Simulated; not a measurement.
# Run report: C4H4O2, frequency calculation

C4H4O2 (diketene), SMILES C=C1CC(=O)O1, computed with MP2/6-31G*, RHF.

The geometry was optimised with MP2/6-31G*. Figures and captions count atoms from 1; the log counts them from 0 in places.

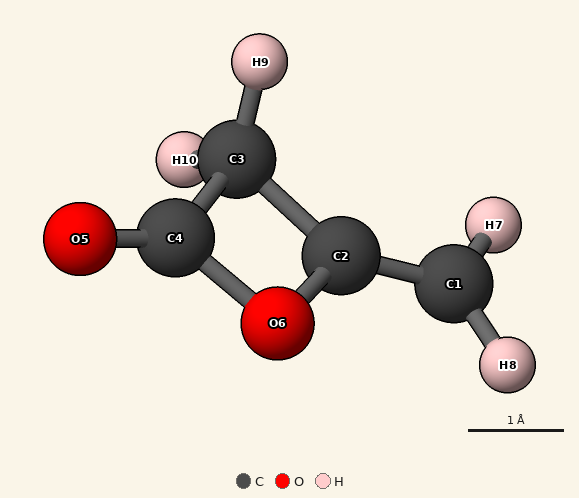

**Figure 1.** The structure (ball-and-stick view, seen at a tilt; atoms are numbered from 1 in the order of the input). Bond lengths as drawn: C–C 1.33 to 1.53 Å, C–H 1.08 to 1.09 Å and C–O 1.20 to 1.42 Å.

Input file
```yaml
basis:
  gaussian: {orbitals: "6-31G*"}
crystal:
  periodic: [false, false, false]
  atoms:
    - {symbol: C, position_ang: [-0.423446, -1.713193, 0.334981]}
    - {symbol: C, position_ang: [-0.249779, -0.431508, 0.038720]}
    - {symbol: C, position_ang: [0.814050, 0.630641, 0.086584]}
    - {symbol: C, position_ang: [-0.293998, 1.497681, -0.504696]}
    - {symbol: O, position_ang: [-0.465704, 2.626644, -0.869217]}
    - {symbol: O, position_ang: [-1.222117, 0.443384, -0.511353]}
    - {symbol: H, position_ang: [0.392813, -2.288203, 0.753103]}
    - {symbol: H, position_ang: [-1.375397, -2.200893, 0.165262]}
    - {symbol: H, position_ang: [1.148605, 0.944162, 1.078607]}
    - {symbol: H, position_ang: [1.674983, 0.491294, -0.571983]}
correlation: {method: mp2}
phonons: {temperatures: {t_min: 298.15, t_max: 298.15, t_step: 1}}
```

Run on 1 thread of Arm Neoverse V2, 24 GiB of memory available, shared host.

Run as:
```bash
dft run in.yaml --threads 1 --pin off --max-ram 3480MiB --events-out events.jsonl --progress --plain --runs-dir runs
```

Log
```
Functional definition: HF
  name "HF"
  exchange = exact_x
  correlation = 0
these checks for a lower state are left out or cut short: cluster_reference
1064 factors; integrals over basis functions are off by at most 3.9e-4 eV
mean field evaluation 1: about -8253.5593 eV, gradient 4.5e1 eV
mean field evaluation 2: about -8253.6526 eV, gradient 4.5e1 eV
mean field evaluation 4: about -8258.0689 eV, gradient 5.0e0 eV
mean field evaluation 8: about -8258.1653 eV, gradient 6.2e-1 eV
mean field -8258.16832829 eV, -303.4820884770 hartree, gradient 6.0e-6 eV, S^2 0.000000; 0 other end points of the search recorded, 0 dependent functions left out
6 core orbitals not correlated: weight in the atoms' cores, before any rotation towards them, 1.000 or more for the frozen orbitals, at most 0.000 for the correlated occupied ones
reference -8258.16832829 eV, -303.4820884770 hartree; 16, 16 occupied and 76, 76 virtual orbitals, 1064 factors
second order -23.36169036 eV of doubles, -0.00000000 eV of singles
the calculation of the forces begins
mean field evaluation 16: about -8258.1683 eV, gradient 6.0e-6 eV
these checks for a lower state are left out or cut short: starts, cluster_reference, orbital_swaps, neighbouring_geometries, increment
1064 factors; integrals over basis functions are off by at most 3.9e-4 eV
mean field -8258.16861169 eV, -303.4820988919 hartree, gradient 2.0e-6 eV, S^2 0.000000; 0 other end points of the search recorded, 0 dependent functions left out
[... from here on the field's lines of each further geometry are left out, up to the last ...]
6 core orbitals not correlated: weight in the atoms' cores, before any rotation towards them, 1.000 or more for the frozen orbitals, at most 0.000 for the correlated occupied ones
reference -8258.16881826 eV, -303.4821064832 hartree; 16, 16 occupied and 76, 76 virtual orbitals, 1064 factors
second order -23.36115093 eV of doubles, -0.00000000 eV of singles
the calculation of the forces begins
these checks for a lower state are left out or cut short: starts, cluster_reference, orbital_swaps, neighbouring_geometries, increment
1064 factors; integrals over basis functions are off by at most 3.9e-4 eV
mean field -8258.16773706 eV, -303.4820667497 hartree, gradient 2.5e-6 eV, S^2 0.000000; 0 other end points of the search recorded, 0 dependent functions left out
6 core orbitals not correlated: weight in the atoms' cores, before any rotation towards them, 1.000 or more for the frozen orbitals, at most 0.000 for the correlated occupied ones
reference -8258.16773706 eV, -303.4820667497 hartree; 16, 16 occupied and 76, 76 virtual orbitals, 1064 factors
second order -23.36223317 eV of doubles, -0.00000000 eV of singles
the calculation of the forces begins
Total energy: -8281.53001864 eV, -304.3406147625 hartree
Atom 0 at    -0.423446    -1.713193     0.334981 Å, force     0.000224    -0.000118     0.000346 eV/Å
Atom 1 at    -0.249779    -0.431508     0.038720 Å, force    -0.000712    -0.000608     0.000342 eV/Å
Atom 2 at     0.814050     0.630641     0.086584 Å, force     0.000146    -0.000281    -0.000417 eV/Å
Atom 3 at    -0.293998     1.497681    -0.504696 Å, force    -0.000693    -0.001105     0.000594 eV/Å
Atom 4 at    -0.465704     2.626644    -0.869217 Å, force    -0.000054     0.001084    -0.000422 eV/Å
Atom 5 at    -1.222117     0.443384    -0.511353 Å, force     0.000772     0.000768    -0.000303 eV/Å
Atom 6 at     0.392813    -2.288203     0.753103 Å, force     0.000012    -0.000113    -0.000113 eV/Å
Atom 7 at    -1.375397    -2.200893     0.165262 Å, force    -0.000105    -0.000110    -0.000101 eV/Å
Atom 8 at     1.148605     0.944162     1.078607 Å, force     0.000048     0.000320     0.000265 eV/Å
Atom 9 at     1.674983     0.491294    -0.571983 Å, force     0.000362     0.000163    -0.000192 eV/Å
Dipole moment:     0.477405    -0.476886     0.283106 e Å
Vibrations: 125.21 317.18 444.01 513.95 530.46 673.62 746.60 824.10 833.08 921.37 1005.62 1007.05 1049.16 1139.72 1245.95 1295.22 1455.93 1503.51 1789.28 1954.36 3147.94 3213.45 3242.31 3343.13 cm⁻¹, zero-point energy 2.003720 eV
Checks for a lower state left out: cluster_reference
```

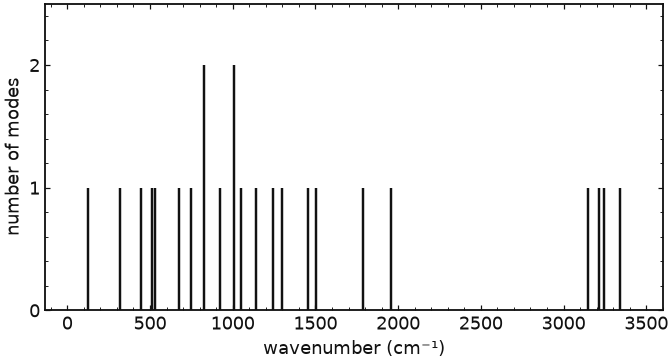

**Figure 2.** Harmonic vibrational wavenumbers from the force constants; neighbouring modes closer than 15 cm⁻¹ are counted in one stick. 24 modes from 125 to 3343 cm⁻¹, none imaginary.

Results in brief

```json
{"quantity": "outcome", "value": "converged"}
{"quantity": "total energy", "value": "−304.340615 hartree"}
{"quantity": "SCF energy", "value": "−303.482088 hartree"}
{"quantity": "MP2 energy", "value": "−304.340615 hartree"}
{"quantity": "correlation energy", "value": "−0.858526 hartree"}
{"quantity": "basis functions", "value": "98"}
{"quantity": "largest force", "value": "0.001 eV/Å"}
{"quantity": "SCF solution under orbital rotations", "value": "stable"}
{"quantity": "zero-point energy", "value": "0.073635 hartree"}
{"quantity": "wavenumbers, lowest and highest", "value": "125 and 3343 cm⁻¹"}
{"quantity": "wall time", "value": "3.7 min"}
{"quantity": "peak memory", "value": "0.23 GiB"}
```
